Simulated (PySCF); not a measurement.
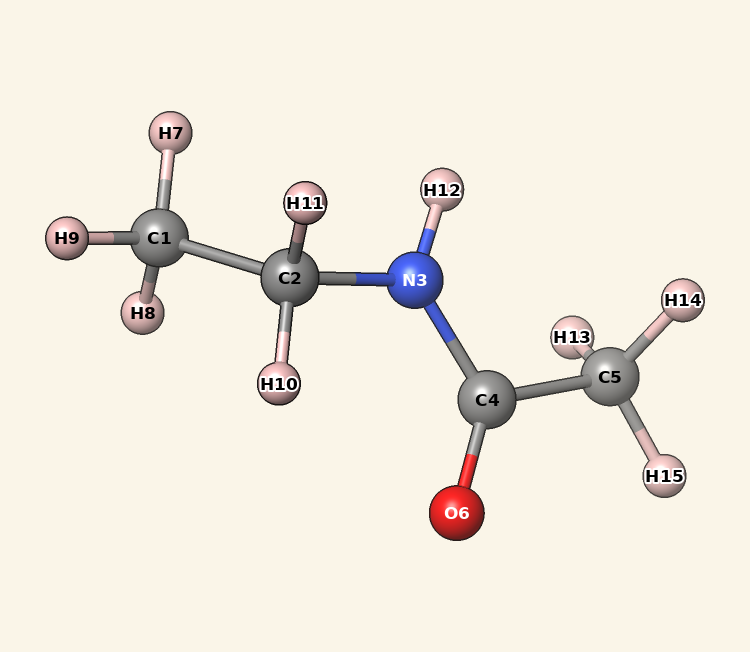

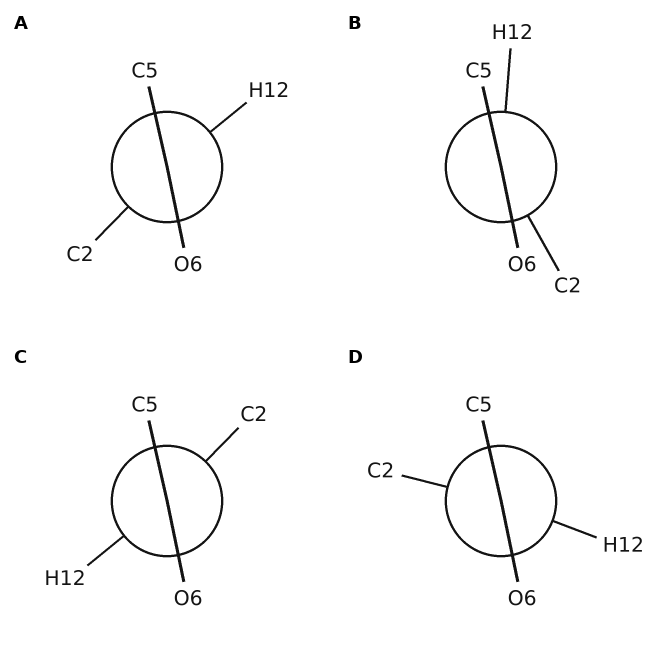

Distant atoms are faded towards the background colour. Bonds that would overlap in a projection are set slightly apart. The geometry was computed by an optimisation with GFN2-xTB. No frequency run is at hand to confirm it as a minimum.

Which Newman projection shows the view along C4–N3, with C4 in front?

Answer. B. The torsion angle O6–C4–N3–C2 is −4°, synperiplanar (eclipsed).

The PBE0/pcSseg-1 NMR shielding run behind this (15 atoms in its input) took 16 s (wall time) on one thread (processor not recorded).
